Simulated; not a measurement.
# TiPb3O: a trial structure relaxed

The task: take a trial cell of TiPb3O to zero force and stress.

Computed with an electronic-structure code (DFT PBE, scalar-relativistic, plane waves, PAW, unless a step's input says otherwise).

## (1) The system as given

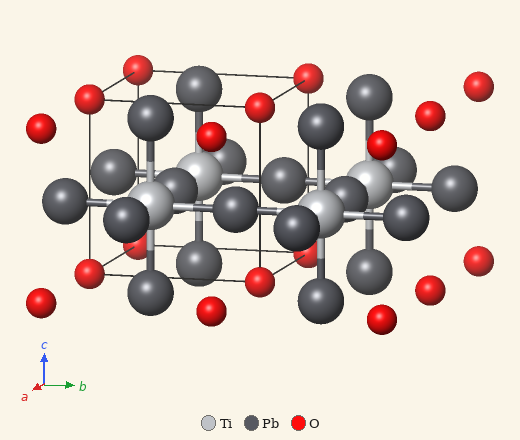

Start, viewed slightly off an axis; titanium light grey, lead dark grey, oxygen red. 2×2×1 cells are drawn. Atoms on the faces are drawn again on the opposite ones.

Coordinates:

```xyz
5
Lattice="4.5678 0.0000 0.0000 0.0000 4.5678 0.0000 0.0000 0.0000 4.5678" Properties=species:S:1:pos:R:3 pbc="T T T"
Ti    2.2839    2.2839    2.2839
Pb    2.2839    2.2839    0.0000
Pb    0.0000    2.2839    2.2839
Pb    2.2839    0.0000    2.2839
O     0.0000    0.0000    0.0000
```

A structure generator made this guess: species swapped into a database cell of KIO3 (Pm-3m, No. 221), with O on the K sites, Ti on the I sites and Pb on the O sites. The dimensions are guesses.

## (2) A first look at the guess

Input file input.yaml:

```yaml
crystal:
  lattice:
    - [4.56780152, 0.0, 0.0]
    - [0.0, 4.56780152, 0.0]
    - [0.0, 0.0, 4.56780152]
  atoms:
    - { symbol: Ti, position: [0.5, 0.5, 0.5], spin: 1.0 }
    - { symbol: Pb, position: [0.5, 0.5, 0.0] }
    - { symbol: Pb, position: [0.0, 0.5, 0.5] }
    - { symbol: Pb, position: [0.5, 0.0, 0.5] }
    - { symbol: O, position: [0.0, 0.0, 0.0] }
basis:
  ecutwfc: 420
kpoints:
  mp_grid: { grid: [4, 4, 4] }
hamiltonian:
  xc: pbe
scf:
  occupations: { method: gaussian, width: 0.1 }
  lower_state_search: "off"
output:
  forces: true
  stress: true
  eigenvalues: true
  populations: true
magnetization:
  spin_polarized: true
```

Run with:

```console
dft run input.yaml --threads 1 --pin off --max-ram 2560MiB --backend cpu --events-out ev --progress --plain --runs-dir out
```

What it wrote (excerpt; [...] marks lines left out):

```text
Warning: RAYON_NUM_THREADS=1 ignored (pool sized by the plan → 1); use --threads N
[...]
Pseudopotentials: kind: paw
Pseudopotential: Ti, paw, valence charge 12, recommended cutoff 420 eV (normal), Ti.paw
Pseudopotential: Pb, paw, valence charge 14, recommended cutoff 420 eV (normal), Pb.paw
Pseudopotential: O, paw, valence charge 6, recommended cutoff 420 eV (normal), O.paw
Functional definition: PBE
[...]
Crystal: 5 atoms, lattice volume = 95.306 Å³
Basis set: ecut = 420 eV, 1863 PW (Γ), exchange–correlation on 64×64×64 points (8 copies of the dense FFT grid, shifted against one another)
Bands: 37, of which v1, the nominal top of the filled ones, is band 30 counted from 1 (29 counted from 0)
Symmetry: 48 space group operations
[...]
  atom   1  Ti     0.00000000     0.00000000     0.00000000
  atom   2  Pb    -0.00000000    -0.00000000    -0.00000000
  atom   3  Pb     0.00000000     0.00000000     0.00000000
  atom   4  Pb     0.00000000    -0.00000000     0.00000000
  atom   5  O     -0.00000000     0.00000000    -0.00000000
[...]
--- Stress (GPa, compression-positive) ---
       55.637442       0.000000       0.000000
        0.000000      55.637442       0.000000
        0.000000       0.000000      55.637442
  P = ⅓ Tr σ = 55.6374 GPa (556.374 kbar)
--- Band table (eV; the first three rows and the last of 20) ---
[...]
--- Löwdin populations: 5 sites ---
  site symbol       q [e]    m [muB]
     0     Ti     12.1580     0.8992
     1     Pb     13.6266     0.1377
     2     Pb     13.6266     0.1377
     3     Pb     13.6266     0.1377
     4      O      6.6469     0.9715
  spilling = 0.005255 (of n_electrons = 60.000000)
```

Run time: 7 s. Hardware: 1 thread of Intel Xeon Platinum 8488C (Sapphire Rapids), shared host; peak memory 0.47 GiB.

By site:

```
atom  moment in the atom's sphere (μB)  Löwdin electrons
 Ti1                              0.59             12.16
 Pb2                              0.05             13.63
 Pb3                              0.05             13.63
 Pb4                              0.05             13.63
  O5                              0.92              6.65
```

The Löwdin counts miss 0.32 of the 60 electrons, which the atomic orbitals do not span, so they are no charges.

From the probe: pressure 55.6 GPa, largest force 0.00 eV/Å, gap on this mesh none (metal). A guess like this is first relaxed loosely on the coarse mesh.

## (3) A loose first relaxation

Edit input.yaml of step 2 so:

```diff
@@ -27 +27,6 @@
   spin_polarized: true
+relax:
+  adjacent_minimum: "off"
+  f_tol: 0.04
+  max_steps: 70
+  cell: { stress_tol: 0.4 }
```

Run with:

```console
dft run input.yaml --threads 1 --pin off --max-ram 2560MiB --backend cpu --events-out ev --progress --plain --runs-dir out
```

What it wrote:

```text
Warning: RAYON_NUM_THREADS=1 ignored (pool sized by the plan → 1); use --threads N
Engine: dft, x86_64-unknown-linux-gnu
[... 5 set-up lines as earlier in the session ...]
  parameter kappa = 0.804
  parameter beta = 0.06672455060314922
  exchange = pbe_x(kappa = kappa, mu = beta*pi^2/3)
  correlation = pbe_c(beta = beta)
Crystal: 5 atoms, lattice volume = 95.306 Å³
Basis set: ecut = 420 eV, 1863 PW (Γ), exchange–correlation on 64×64×64 points (8 copies of the dense FFT grid, shifted against one another)
Bands: 37, of which v1, the nominal top of the filled ones, is band 30 counted from 1 (29 counted from 0)
[... 1 set-up line as earlier in the session ...]
Space group: Pm-3m (ITA 221), of the structure as read, at distance tolerance 4.6e-5 Å
Magnetic group: BNS 221.92 (UNI 1594), of the structure as read, at distance tolerance 4.6e-5 Å
k-points: 10 of 64
Non-local potential: Ti, projectors of the file, l = 0: 3, l = 1: 2, l = 2: 3, l = 3: 1
Non-local potential: Pb, projectors of the file, l = 0: 2, l = 1: 2, l = 2: 2, l = 3: 2
Non-local potential: O, projectors of the file, l = 0: 2, l = 1: 2, l = 2: 1
PAW form: soft (Blöchl's): semilocal exchange-correlation on the pseudo side does not see the compensation charge
PAW one-centre angular grid: Ti, 590 points (default); XC on 64 Gauss nodes
PAW one-centre angular grid: Pb, 590 points (default); XC on 64 Gauss nodes
PAW one-centre angular grid: O, 110 points (default); XC on 64 Gauss nodes
Starting moments: Σ|m| = 1 μB on 1 of 5 sites
Initial wavefunctions: pseudopotential atomic-orbital guess
Functional: x = pbe(κ = 0.804, μ = 0.2195149727645171), c = pbe(β = 0.06672455060314922)
SCF iter   1: F=—  HF=-38811.119615 eV  |F-HF|=—  |Δ(HF+E_count)|=         —  Δρ=2.47e-1 (↑2.10e-1 ↓2.47e-1)  dr2=4.04e2  dr2_m=4.22e-1  M=0.276 μB ∫|m|=0.377 μB  β_m=0.30  ethr=3.10e-3  ⟨swp⟩=11.4  Hψ=4331  notcnv=0  defer=1
preconditioner: auto → Kerker (q_TF=auto, 2.526 Å⁻¹)  [metal: Δε(μ)=0.104 eV  Ē_g=14.957 eV  σ=0.100 eV  W_gap=0.48  n_scr=26 (ndim 8)  ℏωp=27.4 eV  f_vac=0.000  D(μ)=3.10/eV (n_scr^D=26)]
spin=Collinear: Kerker preconditioning applied to the charge; magnetization (m = ρ↑ − ρ↓) channel mixes plain (no charge-response kernel on spin).
SCF iter   2: F=—  HF=-38780.271814 eV  |F-HF|=—  |Δ(HF+E_count)|=    3.08e1  Δρ=1.00e-1 (↑1.00e-1 ↓8.70e-2)  dr2=2.98e1  dr2_m=2.14e-1  M=0.353 μB ∫|m|=0.354 μB  β_m=0.30  ethr=3.10e-3  ⟨swp⟩=5.7  Hψ=2305  notcnv=0  defer=37
SCF iter   3: F=—  HF=-38775.162917 eV  |F-HF|=—  |Δ(HF+E_count)|=    5.11e0  Δρ=4.17e-2 (↑4.17e-2 ↓2.57e-2)  dr2=4.75e0  dr2_m=1.01e-1  M=0.800 μB ∫|m|=0.801 μB  β_m=0.30  ethr=3.10e-3  ⟨swp⟩=4.0  Hψ=1752  notcnv=0  defer=35
SCF iter   4: F=—  HF=-38774.719885 eV  |F-HF|=—  |Δ(HF+E_count)|=   4.43e-1  Δρ=6.57e-2 (↑3.00e-2 ↓6.57e-2)  dr2=1.83e1  dr2_m=3.58e-1  M=1.233 μB ∫|m|=1.239 μB  β_m=0.30  ethr=3.10e-3  ⟨swp⟩=3.5  Hψ=1742  notcnv=0  defer=36
SCF iter   5: F=—  HF=-38776.214076 eV  |F-HF|=—  |Δ(HF+E_count)|=    1.49e0  Δρ=6.53e-2 (↑6.08e-2 ↓6.53e-2)  dr2=1.87e1  dr2_m=1.01e-1  M=0.261 μB ∫|m|=0.292 μB  β_m=0.30  ethr=3.10e-3  ⟨swp⟩=4.6  Hψ=1761  notcnv=0  defer=30
SCF iter   6: F=—  HF=-38773.661693 eV  |F-HF|=—  |Δ(HF+E_count)|=    2.55e0  Δρ=1.71e-2 (↑1.71e-2 ↓7.31e-3)  dr2=9.29e-1  dr2_m=4.58e-2  M=1.052 μB ∫|m|=1.053 μB  β_m=1.00  ethr=3.10e-3  ⟨swp⟩=3.6  Hψ=1699  notcnv=0  defer=39
SCF iter   7: F=—  HF=-38773.647458 eV  |F-HF|=—  |Δ(HF+E_count)|=   1.42e-2  Δρ=2.20e-2 (↑1.07e-2 ↓2.20e-2)  dr2=3.16e-1  dr2_m=2.21e-1  M=1.696 μB ∫|m|=1.701 μB  β_m=1.00  ethr=1.55e-3  ⟨swp⟩=2.7  Hψ=1105  notcnv=0  defer=35
SCF iter   8: F=—  HF=-38773.730338 eV  |F-HF|=—  |Δ(HF+E_count)|=   8.29e-2  Δρ=2.09e-2 (↑7.45e-3 ↓2.09e-2)  dr2=1.01e0  dr2_m=1.05e-1  M=2.198 μB ∫|m|=2.215 μB  β_m=1.00  ethr=5.27e-4  ⟨swp⟩=2.2  Hψ=1022  notcnv=0  defer=35
SCF iter   9: F=—  HF=-38773.697832 eV  |F-HF|=—  |Δ(HF+E_count)|=   3.25e-2  Δρ=7.19e-3 (↑7.19e-3 ↓6.41e-3)  dr2=3.65e-1  dr2_m=2.46e-3  M=2.247 μB ∫|m|=2.290 μB  β_m=1.00  ethr=5.27e-4  ⟨swp⟩=2.4  Hψ=923  notcnv=0  defer=32
SCF iter  10: F=—  HF=-38773.716629 eV  |F-HF|=—  |Δ(HF+E_count)|=   1.88e-2  Δρ=5.11e-3 (↑5.11e-3 ↓1.09e-3)  dr2=4.12e-2  dr2_m=7.06e-3  M=2.209 μB ∫|m|=2.266 μB  β_m=0.30  ethr=5.27e-4  ⟨swp⟩=1.7  Hψ=835  notcnv=0  defer=32
Mixer restart at iter 10: flushing history
spin-set hold released at iteration 10 (site moments contracting): the magnetisation degrees of freedom join the quasi-Newton model from the next iteration; the mixer history was flushed
SCF iter  11: F=—  HF=-38773.736473 eV  |F-HF|=—  |Δ(HF+E_count)|=   1.98e-2  Δρ=8.53e-3 (↑2.49e-3 ↓8.53e-3)  dr2=5.78e-2  dr2_m=2.54e-2  M=2.107 μB ∫|m|=2.170 μB  β_m=0.32  ethr=6.86e-5  ⟨swp⟩=2.2  Hψ=962  notcnv=0  defer=32
SCF iter  12: F=—  HF=-38773.744496 eV  |F-HF|=—  |Δ(HF+E_count)|=   8.02e-3  Δρ=3.37e-3 (↑3.37e-3 ↓1.03e-3)  dr2=2.78e-2  dr2_m=1.82e-3  M=2.229 μB ∫|m|=2.287 μB  β_m=0.14  ethr=6.86e-5  ⟨swp⟩=2.0  Hψ=934  notcnv=0  defer=32
SCF iter  13: F=—  HF=-38773.751326 eV  |F-HF|=—  |Δ(HF+E_count)|=   6.83e-3  Δρ=1.84e-3 (↑1.84e-3 ↓1.47e-3)  dr2=8.46e-4  dr2_m=2.25e-3  M=2.216 μB ∫|m|=2.276 μB  β_m=0.37  ethr=4.64e-5  ⟨swp⟩=1.8  Hψ=884  notcnv=0  defer=32
SCF iter  14: F=—  HF=-38773.756570 eV  |F-HF|=—  |Δ(HF+E_count)|=   5.24e-3  Δρ=1.54e-3 (↑1.54e-3 ↓8.92e-4)  dr2=7.89e-3  dr2_m=2.04e-4  M=2.293 μB ∫|m|=2.356 μB  β_m=0.66  ethr=1.41e-6  ⟨swp⟩=3.0  Hψ=1410  notcnv=0  defer=33
SCF iter  15: F=—  HF=-38773.757352 eV  |F-HF|=—  |Δ(HF+E_count)|=   7.82e-4  Δρ=4.67e-4 (↑3.92e-4 ↓4.67e-4)  dr2=2.97e-4  dr2_m=1.41e-4  M=2.316 μB ∫|m|=2.381 μB  β_m=0.83  ethr=1.41e-6  ⟨swp⟩=2.4  Hψ=1339  notcnv=0  defer=33
SCF iter  16: F=—  HF=-38773.757446 eV  |F-HF|=—  |Δ(HF+E_count)|=   9.41e-5  Δρ=9.60e-4 (↑1.12e-4 ↓9.60e-4)  dr2=1.71e-3  dr2_m=1.86e-4  M=2.312 μB ∫|m|=2.377 μB  β_m=0.71  ethr=4.95e-7  ⟨swp⟩=2.5  Hψ=978  notcnv=0  defer=33  recentre
SCF iter  17: F=—  HF=-38773.757352 eV  |F-HF|=—  |Δ(HF+E_count)|=   9.40e-5  Δρ=1.50e-4 (↑1.22e-4 ↓1.50e-4)  dr2=7.45e-5  dr2_m=9.96e-6  M=2.322 μB ∫|m|=2.387 μB  β_m=0.69  ethr=4.95e-7  ⟨swp⟩=2.2  Hψ=958  notcnv=0  defer=33
SCF iter  18: F=—  HF=-38773.757298 eV  |F-HF|=—  |Δ(HF+E_count)|=   5.36e-5  Δρ=2.72e-5 (↑2.52e-5 ↓2.72e-5)  dr2=4.48e-7  dr2_m=4.61e-7  M=2.318 μB ∫|m|=2.382 μB  β_m=0.85  ethr=1.24e-7  ⟨swp⟩=2.3  Hψ=908  notcnv=0  defer=33
SCF iter  19: F=—  HF=-38773.757299 eV  |F-HF|=—  |Δ(HF+E_count)|=   4.40e-7  Δρ=1.06e-5 (↑3.74e-6 ↓1.06e-5)  dr2=1.32e-7  dr2_m=3.43e-8  M=2.318 μB ∫|m|=2.383 μB  β_m=0.91  ethr=7.47e-10  ⟨swp⟩=3.0  Hψ=1480  notcnv=0  defer=33
iter 20 did not close the SCF: its close was put off until two iterations running show no level that it waits for move by more than its bar (scf_convergence_deferred on its scf_iter line)
SCF iter  20: F=-38773.757299 eV  HF=-38773.757299 eV  |F-HF|=8.03e-9  |Δ(HF+E_count)|=   4.48e-8  Δρ=1.90e-6 (↑1.66e-6 ↓1.90e-6)  dr2=1.16e-8  dr2_m=4.12e-10  M=2.319 μB ∫|m|=2.383 μB  β_m=0.96  ethr=1.67e-10  ⟨swp⟩=15.3  Hψ=3926  notcnv=0
iter 21 did not close the SCF: its close was put off until two iterations running show no level that it waits for move by more than its bar (scf_convergence_deferred on its scf_iter line)
SCF iter  21: F=-38773.757299 eV  HF=-38773.757299 eV  |F-HF|=2.26e-10  |Δ(HF+E_count)|=   1.38e-9  Δρ=3.96e-7 (↑1.89e-7 ↓3.96e-7)  dr2=4.10e-10  dr2_m=3.28e-11  M=2.319 μB ∫|m|=2.383 μB  β_m=0.98  ethr=1.94e-11  ⟨swp⟩=2.5  Hψ=2343  notcnv=0
SCF iter  22: F=-38773.757299 eV  HF=-38773.757299 eV  |F-HF|=2.91e-11  |Δ(HF+E_count)|=  1.02e-10  Δρ=1.18e-7 (↑4.56e-8 ↓1.18e-7)  dr2=2.71e-11  dr2_m=2.75e-12  M=2.319 μB ∫|m|=2.383 μB  ethr=1.00e-12  ⟨swp⟩=2.0  Hψ=1859  notcnv=0
SCF 1 converged in 22 iterations: F = -38773.757299 eV  dr2 = 2.71e-11
relax step   1: F+E_penalty+E_count = -38773.75729890 eV  Δ(F+E_penalty+E_count) = +0.000e0 eV  max|allowed force component| = 7.142e-29 eV/Å  Δτ_max = 0.0000 Å  P = +55.638 GPa  Ω = 95.306 Å³  (22 SCF iters, dr2 threshold 1.00e-7 eV, accepted)
[... from here on, the SCF cycles and remarks between the steps are left out ...]
relax step   2: F+E_penalty+E_count = -38777.51810781 eV  Δ(F+E_penalty+E_count) = -3.761e0 eV  max|allowed force component| = 6.030e-29 eV/Å  Δτ_max = 0.0000 Å  P = +29.398 GPa  Ω = 109.935 Å³  energy of the carried Pulay correction = -1.400e-2 eV  (12 SCF iters, dr2 threshold 5.00e-7 eV, accepted)
relax step   3: F+E_penalty+E_count = -38779.52987456 eV  Δ(F+E_penalty+E_count) = -2.012e0 eV  max|allowed force component| = 8.361e-29 eV/Å  Δτ_max = 0.0000 Å  P = +12.565 GPa  Ω = 125.990 Å³  energy of the carried Pulay correction = -2.726e-2 eV  (12 SCF iters, dr2 threshold 5.00e-7 eV, accepted)
relax step   4: F+E_penalty+E_count = -38780.21605192 eV  Δ(F+E_penalty+E_count) = -6.862e-1 eV  max|allowed force component| = 1.548e-28 eV/Å  Δτ_max = 0.0000 Å  P = +2.613 GPa  Ω = 141.348 Å³  energy of the carried Pulay correction = -3.829e-2 eV  (12 SCF iters, dr2 threshold 5.00e-7 eV, accepted)
relax step   5: F+E_penalty+E_count = -38780.25322151 eV  Δ(F+E_penalty+E_count) = -3.717e-2 eV  max|allowed force component| = 3.103e-29 eV/Å  Δτ_max = 0.0000 Å  P = +0.182 GPa  Ω = 146.016 Å³  energy of the carried Pulay correction = -4.137e-2 eV  (13 SCF iters, dr2 threshold 5.00e-7 eV, accepted)
relax step   6: F+E_penalty+E_count = -38780.62489628 eV  Δ(F+E_penalty+E_count) = -3.717e-1 eV  max|allowed force component| = 4.236e-29 eV/Å  Δτ_max = 0.0000 Å  P = +3.412 GPa  Ω = 146.016 Å³  stress off target by 3.41e0 GPa  SCF on the basis re-selected at this cell (its energy is not comparable with the rows above)  (11 SCF iters)
relax step   7: F+E_penalty+E_count = -38780.71827322 eV  Δ(F+E_penalty+E_count) = -9.338e-2 eV  max|allowed force component| = 4.403e-29 eV/Å  Δτ_max = 0.0000 Å  P = +1.251 GPa  Ω = 152.900 Å³  energy of the carried Pulay correction = -4.976e-3 eV  (11 SCF iters, dr2 threshold 5.00e-7 eV, accepted)
relax step   8: F+E_penalty+E_count = -38780.73216679 eV  Δ(F+E_penalty+E_count) = -1.389e-2 eV  max|allowed force component| = 1.966e-29 eV/Å  Δτ_max = 0.0000 Å  P = +0.012 GPa  Ω = 157.740 Å³  energy of the carried Pulay correction = -9.630e-3 eV  (12 SCF iters, dr2 threshold 5.00e-7 eV, accepted)
relax step   9: F+E_penalty+E_count = -38780.74194488 eV  Δ(F+E_penalty+E_count) = -9.778e-3 eV  max|allowed force component| = 2.563e-29 eV/Å  Δτ_max = 0.0000 Å  P = +0.019 GPa  Ω = 157.740 Å³  stress off target by 1.95e-2 GPa  SCF on the basis re-selected at this cell (its energy is not comparable with the rows above)  (7 SCF iters)
basis re-selected at this cell: Δ(F+E_penalty+E_count) = -9.778e-3 eV, ΔP = +0.008 GPa vs the last step (what re-selecting the basis moved, of the pressure what is left beyond the Pulay correction that the steps carried, after the strain that the cell walked since its last selection, with what the two solves' SCF thresholds leave and, on support functions, any second-order correction that the steps lacked; it is no measure of the basis error at this ecutwfc). The dense FFT grid was sized anew with the basis: this SCF ran on 40×40×40 points, the steps before it on 36×36×36, so part of this shift can come from that change (see relax.cell in the input reference). This SCF's stress stands 1.95e-2 GPa from its target on what of the cell is left free (relax.cell.stress_tol is 4.00e-1 GPa) and its largest allowed force component is 2.56e-29 eV/Å (relax.f_tol is 4.00e-2 eV/Å): within both
SCF converged after 7 iterations
Magnetization: 1.9832 μB (30.9916 up, 29.0084 down)
Absolute magnetization: 2.0816 μB (∫|ρ↑−ρ↓|, with the PAW one-centre terms)
Spin contamination: 0.0499 ħ² per cell (⟨S²⟩ above its minimum at these occupations)
Per-site moments (μB) at R_I (Å): [(0.36485568819026004, 1.1144008977948476), (0.020683529884814065, 1.1144008977948476), (0.02068352988481418, 1.1144008977948476), (0.02068352988481415, 1.1144008977948476), (1.2750986167180312, 1.576000863582227)]
Free energy (F): -38780.741945 eV
Harris-Foulkes:  -38780.741945 eV  (|F-HF|=1.54e-9)
Internal energy: -38780.714652 eV  (E = F + TS)
E sigma→0 (E₀):  -38780.728299 eV
Entropy (-TS):   -0.027292 eV (-5.458 meV/atom)
Fermi energy:    6.150978 eV
--- Per-component energies (eV) ---
  E_band       = -526.062723
  E_kinetic    = 1308.453221
  E_local      = -5786.379069  (includes V_loc(G=0)·N_el)
  E_nonlocal   = 1107.528710
  E_hartree    = 2333.886848
  E_xc         = -827.655480
  E_vxc        = -605.708082  (∫ρ·V_xc dr)
  E_paw        = -32426.140717  (= ΣΔE_a)
  E_vpaw       = -1217.733749  (= ΣTr[D̂ρ^β])
  E_aug_tail   = 0.002502  (compensation charges beyond the density's cutoff)
  E_ewald      = -4490.410669
  E_smearing   = -0.027292  (= −TS)
  E_closure    = -0.000000  (closes the sum)
  Σ components = -38780.741945   (vs F -38780.741945, Δ=0.00e0)
--- Forces (eV/Å), atoms counted from 1 ---
  atom   1  Ti    -0.00000000    -0.00000000    -0.00000000
  atom   2  Pb    -0.00000000    -0.00000000     0.00000000
  atom   3  Pb    -0.00000000    -0.00000000    -0.00000000
  atom   4  Pb    -0.00000000    -0.00000000    -0.00000000
  atom   5  O      0.00000000    -0.00000000     0.00000000
  max |Σ_I F_I| component: 4.01e-29 eV/Å
--- Stress (GPa, compression-positive) ---
        0.019480       0.000000      -0.000000
        0.000000       0.019480      -0.000000
        0.000000      -0.000000       0.019480
  P = ⅓ Tr σ = 0.0195 GPa (0.195 kbar)
--- Band table (eV; the first three rows and the last of 20) ---
  k-point 0 ↑: bands = ["-50.2206", "-26.5563", "-26.5563", "-26.5563", "-10.5247", "-10.3827", "-10.3664", "-10.3664", "-10.3664", "-10.3589", "-10.3589", "-10.3156", "-10.3156", "-10.2968", "-10.2968", "-10.2968", "-10.2626", "-10.1539", "-10.1539", "-10.1539", "-3.2658", "-0.9173", "-0.9173", "3.8445", "3.8445", "3.8445", "5.1265", "5.1265", "5.1265", "7.1913", "7.1913", "7.1913", "8.6927", "8.6927", "8.6927", "8.7818", "8.7818"]
[... 3 lines left out ...]
--- Relaxed structure (7 steps of the walk, 7 accepted, 2 SCFs on fresh bases) ---
  F+E_penalty+E_count = -38780.74194488 eV   max|allowed force component| = 2.563e-29 eV/Å   (the final SCF, on the basis selected at the relaxed cell)
  cell:  # Å, volume = 157.7402 Å³
    - [5.40315586809623, -3.5311223368381074e-33, -3.5950692295228405e-33]
    - [-5.071866292347896e-33, 5.40315586809623, -6.419766481290786e-35]
    - [-4.365441207277735e-33, -6.419766481290786e-35, 5.40315586809623]
  atoms:
    - { symbol: Ti, position: [0.5, 0.5, 0.5] }
    - { symbol: Pb, position: [0.5, 0.5, 1.6744488282240426e-37] }
    - { symbol: Pb, position: [7.603644666598606e-37, 0.5, 0.5] }
    - { symbol: Pb, position: [0.5, 1.976398607964967e-37, 0.5] }
    - { symbol: O, position: [-2.2591334207798296e-36, 1.976398623495344e-37, -2.168548483099317e-37] }
--- Löwdin populations: 5 sites ---
  site symbol       q [e]    m [muB]
     0     Ti     11.5496     0.5272
     1     Pb     13.9168     0.0386
     2     Pb     13.9168     0.0386
     3     Pb     13.9168     0.0386
     4      O      6.4979     1.3299
  spilling = 0.003370 (of n_electrons = 60.000000)
```

Run time: 61 s. Hardware: 1 thread of Intel Xeon Platinum 8488C (Sapphire Rapids), shared host; peak memory 0.53 GiB.

The steps of the relaxation:

```
step  energy from step 1 (eV/cell)  largest force component (eV/Å)  pressure (GPa)  volume (Å³)
   1                        0.0000                          0.0000           55.64        95.31
   2                       -3.7608                          0.0000           29.40       109.94
   3                       -5.7726                          0.0000           12.56       125.99
   4                       -6.4588                          0.0000            2.61       141.35
   5                       -6.4959                          0.0000            0.18       146.02
   6                       -6.8676                          0.0000            3.41       146.02
   7                       -6.9610                          0.0000            1.25       152.90
   8                       -6.9749                          0.0000            0.01       157.74
   9                       -6.9846                          0.0000            0.02       157.74
```

Step 1 is the start. Steps 6, 9 each repeat the geometry before them on a plane-wave basis chosen anew, so the energy can jump there without any move.

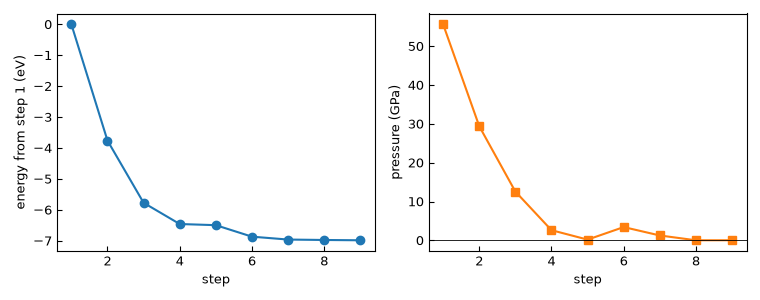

Energy and pressure along the relaxation.

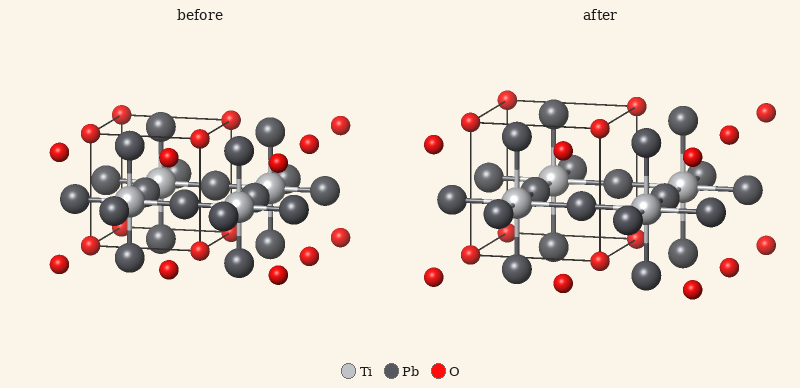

Before and after, at one scale.

|  | before | after | change |
| --- | --- | --- | --- |
| a (Å) | 4.568 | 5.403 | +18.3 % |
| b (Å) | 4.568 | 5.403 | +18.3 % |
| c (Å) | 4.568 | 5.403 | +18.3 % |
| volume (Å³/atom) | 19.06 | 31.55 | +65.5 % |
| shortest distance (Å) | 2.284 | 2.702 | +18.3 % |
| space group (0.01 Å) | Pm-3m | Pm-3m | same |

Forces and stress were held to the start's 48 operations: a distortion of lower symmetry was not tested.

Site by site:

```csv
atom,moment in the atom's sphere (μB),Löwdin electrons
Ti1,0.36,11.55
Pb2,0.02,13.92
Pb3,0.02,13.92
Pb4,0.02,13.92
O5,1.28,6.50
```

The Löwdin counts miss 0.20 of the 60 electrons, which the atomic orbitals do not span, so they are no charges.

[end of part 1 of 3]
